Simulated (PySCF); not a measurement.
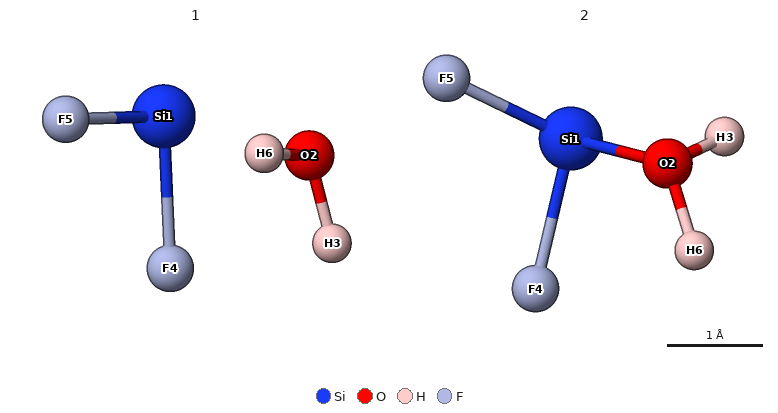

Two geometries of SiH2OF2 (started from a transition state, displaced along its imaginary mode), drawn at one scale. One is the start of a relaxation, the other its converged end. The picture is a ball-and-stick view, seen at a tilt.

Level of theory: RKS PBE0-D4/def2-TZVP, density fitting in PySCF. 

Which geometry has the lower energy?

Answer. Structure 1 is the relaxed one. The largest moves after the best rigid fit, 1.14 Å, are those of H3 and H6. By element the largest moves are H 1.14 Å, F 0.65 Å, O 0.49 Å, Si 0.35 Å. Among the contacts that change: Si1–H3 1.903 → 2.587 Å, Si1–O2 1.972 → 2.171 Å, Si1–F5 1.575 → 1.633 Å, O2–H3 0.940 → 0.966 Å. Bond angles that change, for instance: F4–Si1–F5 103.7° → 99.2°. The energy falls by 61.0 kJ/mol in 60 geometry steps. The run took 5.8 min on 4 threads of Arm Neoverse V1 (shared host).
